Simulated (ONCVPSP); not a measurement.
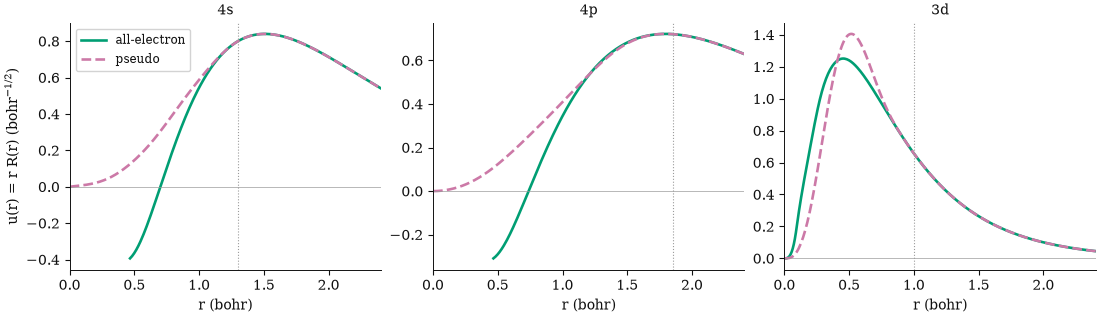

*Partial waves u(r) = r R(r), all-electron (solid) and pseudo (dashed). Dotted lines mark the matching radii. The innermost oscillations of some all-electron curves aren't drawn.*

Pseudo-waves: 4s has no node; 4p has no node; 3d has no node.

## Pseudopotential generation, with input and output: Se

Selenium (Se, Z = 34), core [Ar], reference valence 3d10 4s2 4p3.75 (an ion of charge +0.25), valence charge 16. Computed at this level: ONCV potential, PBE, scalar-relativistic, made with ONCVPSP 4.0.1.

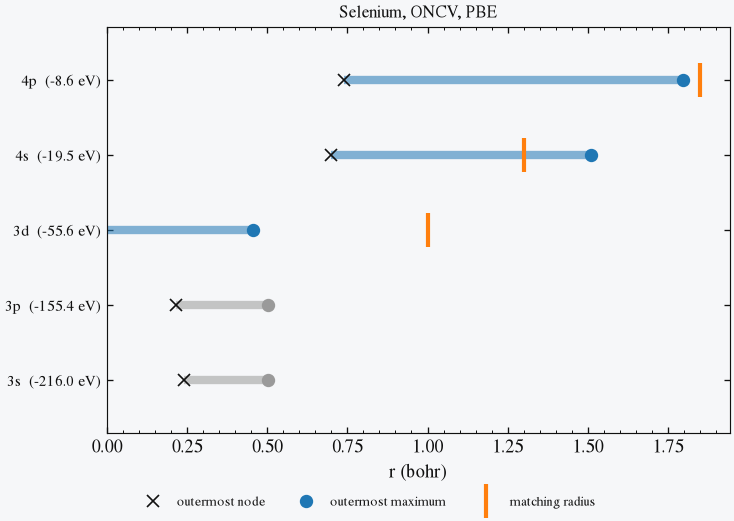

*Outer shells of the all-electron reference atom: each bar runs from the outermost node (or the nucleus) to the outermost maximum of u(r); the tick is the radius chosen for the pseudo-wave. Shells without a tick have no pseudo-wave of their own. Levels, nodes and maxima are from ld1.x, scalar-relativistic.*

- Radii against the shells: 3d: 1.00 bohr, outside the maximum; 4s: 1.30 bohr, between node and maximum; 4p: 1.85 bohr, outside the maximum.

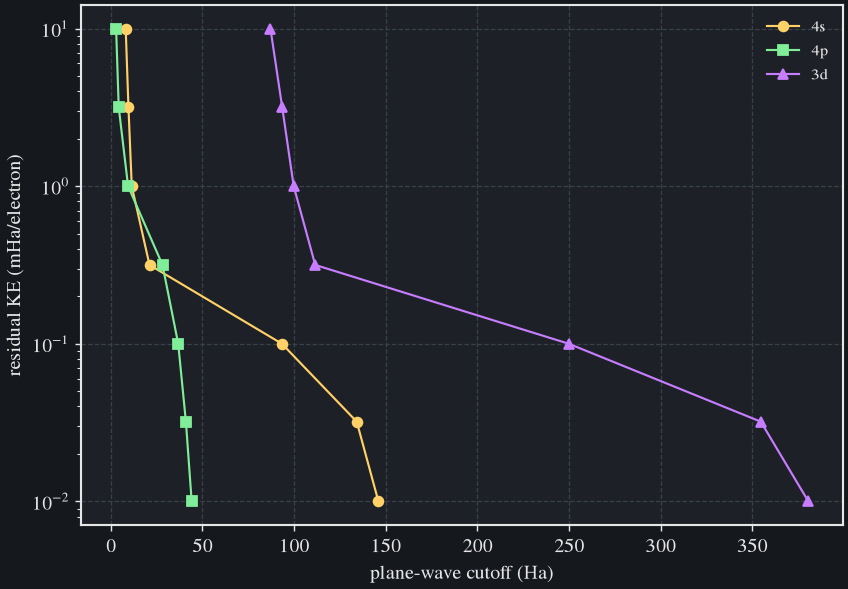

*Residual kinetic energy of the pseudo-waves (the first of each channel, and further valence shells) beyond the plane-wave cutoff, as the generator prints it.*

- Hardest wave at 1 mHa per electron: 3d, with rc = 1.00 bohr and qcut = 14.5 1/bohr. The optimisation minimises, but can't always remove, the kinetic energy above qcut²/2 = 105.1 Ha, and a larger rc would as a rule soften the wave at some cost in transferability.
- Cutoffs for the occupied states: 100 Ha for 1 mHa and 250 Ha for 0.1 mHa per electron. The first is set by 3d.
- Cutoffs for 1 mHa per electron: 3d: 100 Ha; 4s: 11 Ha; 4p: 9.4 Ha. The potential isn't sound: its ghost test gives GHOST(-) flagged for s at -60.7 eV; GHOST(+) flagged for p at 160.8 eV (flags above 300 eV left out).

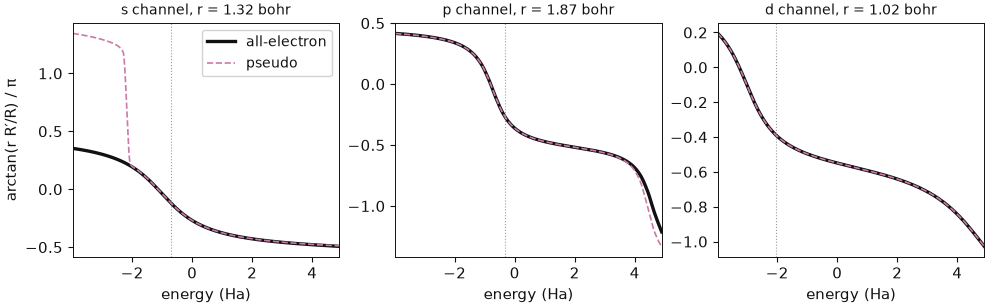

*Unwrapped phase arctan(r R′/R) in units of π against energy, all-electron (solid) and pseudo (dashed); the pseudo phase is matched to the all-electron one at the reference energy. Here R(r) is the radial function. A near-vertical step is a level narrower than the spacing of the points behind the curves. The dotted line marks the reference energy of the channel. Not drawn: f: not judged.*

- Ghost states: Going away from the reference energies, the phases part by more than π/2 in: s at about -2.2 Ha (below its reference energy, pseudo phase higher, at the flagged ghost). Such a step is either a state that only one of the two atoms has or an ordinary level shifted in energy. The separate test gives: GHOST(-) flagged for s at -60.7 eV; GHOST(+) flagged for p at 160.8 eV (flags above 300 eV left out).
- Range over which the phases agree within 0.05 rad: s: from about -2.1 Ha upwards; p: up to about 3.9 Ha; d: over the whole range drawn.

These pictures come from the run below.

Input file:
```
# ATOM AND REFERENCE CONFIGURATION
# atsym  z   nc   nv     iexc    psfile
  Se 34.00    5    3        4      upf
#
#   n    l    f
    1    0    2.00
    2    0    2.00
    2    1    6.00
    3    0    2.00
    3    1    6.00
    3    2   10.00
    4    0    2.00
    4    1    3.75
#
# PSEUDOPOTENTIAL AND OPTIMIZATION
# lmax
    2
#
#   l,   rc,      ep,       ncon, nbas, qcut
    0    1.30    0.00    4    9    6.30
    1    1.85    0.00    4    7    3.90
    2    1.00    0.00    5   10   14.50
#
# LOCAL POTENTIAL
# lloc, lpopt,  rc(5),   dvloc0
    4    5    0.90    3.00
#
# VANDERBILT-KLEINMAN-BYLANDER PROJECTORs
# l, nproj, debl
    0    2    0.80
    1    2    2.30
    2    3    1.10
#
# MODEL CORE CHARGE
# icmod, fcfact, rcfact
    3    3.00    1.75
#
# LOG DERIVATIVE ANALYSIS
# epsh1, epsh2, depsh
   -4.00    5.00    0.02
#
# OUTPUT GRID
# rlmax, drl
    6.00    0.01
#
# TEST CONFIGURATIONS
# ncnf
    4
# nvcnf
#   n    l    f
    3
    3    2   10.00
    4    0    2.00
    4    1    4.00
#
    3
    3    2   10.00
    4    0    2.00
    4    1    3.00
#
    3
    3    2   10.00
    4    0    2.00
    4    1    2.00
#
    3
    3    2   10.00
    4    0    2.00
    4    1    1.00
#
```

Command:
```bash
oncvpsp.x < Se.dat > Se.out
```

Log (extracts):
```
ONCVPSP  (Optimized Norm-Conservinng Vanderbilt PSeudopotential)
scalar-relativistic version 4.0.1

#   n    l    f        energy (Ha)
    1    0    2.00    -4.5964579E+02
    2    0    2.00    -5.9153340E+01
    2    1    6.00    -5.2039277E+01
    3    0    2.00    -7.9360463E+00
    3    1    6.00    -5.7114898E+00
    3    2   10.00    -2.0417839E+00
    4    0    2.00    -7.1821363E-01
    4    1    3.75    -3.1623536E-01

Reference configufation results
  iterations    24
  all-electron total energy (Ha)   -2.42989412D+03

Begin loop to  construct optimized pseudo wave functions
and semi-local pseudopoentials for all angular momenta

   Wellstate for l =  0  n =  5
     eigenvalue =   0.0818
     asymptotic potential =   0.5818
     half-point radius =  6.6822

Calculating optimized projector #   1

 for l=   0

    Fraction of norm inside rc  0.225161
    Optimizing pswf for qcut=   6.31 a_B^-1,  ecut=  19.93 Ha
    Residual kinetic energy error=  3.45D-04 Ha

    Energy error per electron        Cutoff
         Ha          eV             Ha
         0.01000     0.27211        8.13
         0.00100     0.02721       11.43
         0.00010     0.00272       93.33
         0.00001     0.00027      145.98

Calculating optimized projector #   2

 for l=   0

    Fraction of norm inside rc  0.045475
    Optimizing pswf for qcut=   6.31 a_B^-1,  ecut=  19.93 Ha
    Residual kinetic energy error=  2.93D-05 Ha

    Energy error per electron        Cutoff
         Ha          eV             Ha
         0.01000     0.27211        7.08
         0.00100     0.02721       11.01
         0.00010     0.00272       14.53
         0.00001     0.00027      126.96

   Wellstate for l =  1  n =  6
     eigenvalue =   1.9838
     asymptotic potential =   2.4838
     half-point radius =  3.9439

Calculating optimized projector #   1

 for l=   1

    Fraction of norm inside rc  0.374002
    Optimizing pswf for qcut=   3.89 a_B^-1,  ecut=   7.58 Ha
    Residual kinetic energy error=  1.68D-03 Ha

    Energy error per electron        Cutoff
         Ha          eV             Ha
         0.01000     0.27211        2.89
         0.00100     0.02721        9.42
         0.00010     0.00272       36.77
         0.00001     0.00027       44.11

Calculating optimized projector #   2

 for l=   1

    Fraction of norm inside rc  0.109473
    Optimizing pswf for qcut=   3.89 a_B^-1,  ecut=   7.58 Ha
    Residual kinetic energy error=  5.75D-03 Ha

    Energy error per electron        Cutoff
         Ha          eV             Ha
         0.01000     0.27211        5.75
         0.00100     0.02721       11.54
         0.00010     0.00272       32.56
         0.00001     0.00027       43.63

WARNING wellstate: negative energy specified for n= 4 l=  2
WARNING scattering state with energy  0.25000000
WARNING will be used for the first projector

   Wellstate for l =  2  n =  4
     eigenvalue =   0.2500
     asymptotic potential =   0.7500
     half-point radius =  4.6904

   Wellstate for l =  2  n =  5
     eigenvalue =   1.3500
     asymptotic potential =   1.8500
     half-point radius =  3.8068

Calculating optimized projector #   1

 for l=   2

    Fraction of norm inside rc  0.883525
    Optimizing pswf for qcut=  14.50 a_B^-1,  ecut= 105.11 Ha
    Residual kinetic energy error=  4.19D-04 Ha

    Energy error per electron        Cutoff
         Ha          eV             Ha
         0.01000     0.27211       87.09
         0.00100     0.02721       99.78
         0.00010     0.00272      249.77
         0.00001     0.00027      380.53

Calculating optimized projector #   2

 for l=   2

    Fraction of norm inside rc  0.021422
    Optimizing pswf for qcut=  14.50 a_B^-1,  ecut= 105.11 Ha
    Residual kinetic energy error=  5.13D-05 Ha

    Energy error per electron        Cutoff
         Ha          eV             Ha
         0.01000     0.27211       68.85
         0.00100     0.02721       87.30
         0.00010     0.00272      101.26
         0.00001     0.00027      150.24

Calculating optimized projector #   3

 for l=   2

    Fraction of norm inside rc  0.030614
    Optimizing pswf for qcut=  14.50 a_B^-1,  ecut= 105.11 Ha
    Residual kinetic energy error=  1.26D-04 Ha

    Energy error per electron        Cutoff
         Ha          eV             Ha
         0.01000     0.27211       75.13
         0.00100     0.02721       92.75
         0.00010     0.00272      106.85
         0.00001     0.00027      190.99

Construct Vanderbilt / Kleinmman-Bylander projectors

B matrix Hermiticity error, ll=   0
   1   2    3.6988E-05

  Orthonormal projector coefficients  4.3856E+03  5.9643E+00

B matrix Hermiticity error, ll=   1
   1   2   -1.3276E-04

  Orthonormal projector coefficients  7.1187E+00  8.9285E-01

B matrix Hermiticity error, ll=   2
   1   2    2.4600E-04
   1   3   -4.3016E-04
   2   3    2.9201E-05

  Orthonormal projector coefficients -1.2647E+02 -2.2530E+01 -7.2576E+00

Model core correction analysis
  based on d2Exc/dn_idn_j

d2excae - all-electron derivatives

   -3.851008D-02   -5.874528D-03   -3.157891D-03
   -5.874269D-03   -3.132447D-02   -2.531857D-02
   -3.157826D-03   -2.531844D-02   -2.535162D-02

d2excps - pseudofunction derivatives with no core correction

   -5.991849D-02   -6.205050D-03   -3.280483D-03
   -6.204698D-03   -3.257249D-02   -2.576590D-02
   -3.280459D-03   -2.576606D-02   -2.542911D-02

rms 2nd derivative error    7.153339E-03

rmatch, rhocmatch    0.4099   92.3207

Teter function model core charge with specified parameters

d2excps - pseudofunction derivatives with core correction

   -4.368454D-02   -5.973246D-03   -3.124328D-03
   -5.972894D-03   -3.240316D-02   -2.568535D-02
   -3.124287D-03   -2.568551D-02   -2.539074D-02

rms 2nd derivative error    1.771099E-03

Pseudoatom total energy -128.518694

Diagnostic tests using Vanderbilt-Kleinman-Bylander pseudopotentials
  1 or more projectors used as specified by nproj input data

   l    rcore       rmatch      e in        delta e   norm test  slope test

   0   1.3003084   1.3397886  -0.7182136   0.0000015   1.0000393   1.0000062
run_diag: lschvkbbe ERROR   2   1   0  60  8.17863645E-02  2.36077280E-02
   0   1.3003084   1.3397886   0.0817864  -0.0581786   0.0339307   0.0421419

   1   1.8506626   1.9068527  -0.3162354  -0.0000009   1.0000302   1.0000581
   1   1.8506626   1.9068527   1.9837646   0.0000036   1.0002572   1.0002572

   2   1.0053869   1.0359126  -2.0417839  -0.0000239   1.0002713   1.0003073
   2   1.0053869   1.0359126   0.2500000   0.0000175   1.0004779   1.0004779
   2   1.0053869   1.0359126   1.3500000   0.0000644   1.0004928   1.0004928

 Testing for bound ghosts
   n   l    E NL Schr. Eq   E Basis Diag.   E Cutoff

       0                       -2.229260    204.72  WARNING - GHOST(-)
   1   0       -0.718212       -0.699399    204.72

   2   1       -0.316236       -0.310161     64.51

   3   2       -2.041808       -2.041419    671.22

 Testing for highly-localized positive-energy ghosts
       l    <radius>/rc     E Basis Diag.   E Cutoff

       0        0.548022       95.258959    204.72  WARNING - GHOST(+)

       0        0.482092     4431.629657    204.72  WARNING - GHOST(+)

       1        0.856784        5.908361     64.51  WARNING - GHOST(+)

       2        0.826204      381.912195    671.22  WARNING - GHOST(+)

Test configuration 0

   n   l     f        eae           eps        diff
   1   0  2.0000 -459.64579180
   2   0  2.0000  -59.15334049
   2   1  6.0000  -52.03927737
   3   0  2.0000   -7.93604627
   3   1  6.0000   -5.71148984
   3   2 10.0000   -2.04178390   -2.04180778   -2.39D-05
   4   0  2.0000   -0.71821363   -0.71821210    1.54D-06
   4   1  3.7500   -0.31623536   -0.31623630   -9.42D-07

    Total energies and differences
      AE_ref= -2.42989412D+03  AE_tst= -2.42989412D+03  dif=  0.00D+00
      PS_ref= -1.28518694D+02  PS_tst= -1.28518694D+02  dif= -1.11D-12
      PSP excitation error=  1.11D-12

Test configuration 1

   n   l     f        eae           eps        diff
   1   0  2.0000 -459.55540933
   2   0  2.0000  -59.06346228
   2   1  6.0000  -51.94933099
   3   0  2.0000   -7.84646070
   3   1  6.0000   -5.62191104
   3   2 10.0000   -1.95230395   -1.95261425   -3.10D-04
   4   0  2.0000   -0.63530042   -0.63529872    1.70D-06
   4   1  4.0000   -0.23929200   -0.23928811    3.89D-06

    Total energies and differences
      AE_ref= -2.42989412D+03  AE_tst= -2.42996348D+03  dif= -6.94D-02
      PS_ref= -1.28518694D+02  PS_tst= -1.28588061D+02  dif= -6.94D-02
      PSP excitation error=  1.07D-05

Test configuration 2

   n   l     f        eae           eps        diff
   1   0  2.0000 -459.94626711
   2   0  2.0000  -59.45124352
   2   1  6.0000  -52.33751397
   3   0  2.0000   -8.23244357
   3   1  6.0000   -6.00783338
   3   2 10.0000   -2.33760164   -2.33633558    1.27D-03
   4   0  2.0000   -0.98705246   -0.98705446   -2.00D-06
   4   1  3.0000   -0.56618812   -0.56622135   -3.32D-05

    Total energies and differences
      AE_ref= -2.42989412D+03  AE_tst= -2.42956493D+03  dif=  3.29D-01
      PS_ref= -1.28518694D+02  PS_tst= -1.28189437D+02  dif=  3.29D-01
      PSP excitation error= -6.30D-05

Test configuration 3

   n   l     f        eae           eps        diff
   1   0  2.0000 -460.40626776
   2   0  2.0000  -59.90500246
   2   1  6.0000  -52.79205652
   3   0  2.0000   -8.68249154
   3   1  6.0000   -6.45771085
   3   2 10.0000   -2.78616712   -2.78214784    4.02D-03
   4   0  2.0000   -1.38307407   -1.38305683    1.72D-05
   4   1  2.0000   -0.93578866   -0.93589079   -1.02D-04

    Total energies and differences
      AE_ref= -2.42989412D+03  AE_tst= -2.42881713D+03  dif=  1.08D+00
      PS_ref= -1.28518694D+02  PS_tst= -1.27441460D+02  dif=  1.08D+00
      PSP excitation error= -2.47D-04

Test configuration 4

   n   l     f        eae           eps        diff
   1   0  2.0000 -460.92534538
   2   0  2.0000  -60.41417354
   2   1  6.0000  -53.30244946
   3   0  2.0000   -9.18567668
   3   1  6.0000   -6.96057891
   3   2 10.0000   -3.28692252   -3.27896362    7.96D-03
   4   0  2.0000   -1.81255605   -1.81232804    2.28D-04
   4   1  1.0000   -1.33821102   -1.33827826   -6.72D-05

    Total energies and differences
      AE_ref= -2.42989412D+03  AE_tst= -2.42768273D+03  dif=  2.21D+00
      PS_ref= -1.28518694D+02  PS_tst= -1.26306774D+02  dif=  2.21D+00
      PSP excitation error= -5.31D-04
```

Key numbers:

- outcome: generated, with a ghost state
- cutoffs needed: 100 Ha and 250 Ha (the cutoffs at which the residual kinetic energy of the hardest occupied pseudo-wave falls to 1 and 0.1 mHa per electron)
- ghost test: GHOST(-) flagged for s at -60.7 eV; GHOST(+) flagged for p at 160.8 eV (flags above 300 eV left out)
- largest excitation error: -14 meV (all-electron minus pseudo) for 3d10 4s2 4p1, out of 4 test configurations
- rms error of d²Exc/dni dnj: 7.15 mHa without and 1.77 mHa with the model core
- range over which the phases arctan(r R′/R) at the test radius agree within 0.05 rad (a looser test near the poles than one of phase shifts): s: from about -2.1 Ha upwards; p: up to about 3.9 Ha; d: over the whole range computed; f: not judged, local potential alone
- hardware: 1 CPU thread, shared host
- wall time: 4.5 s

Notes:

The potential has a bound ghost state, so it can't be used as it stands. Warnings of the program, in the generation or the tests: wellstate: negative energy specified for n= 4 l= 2.
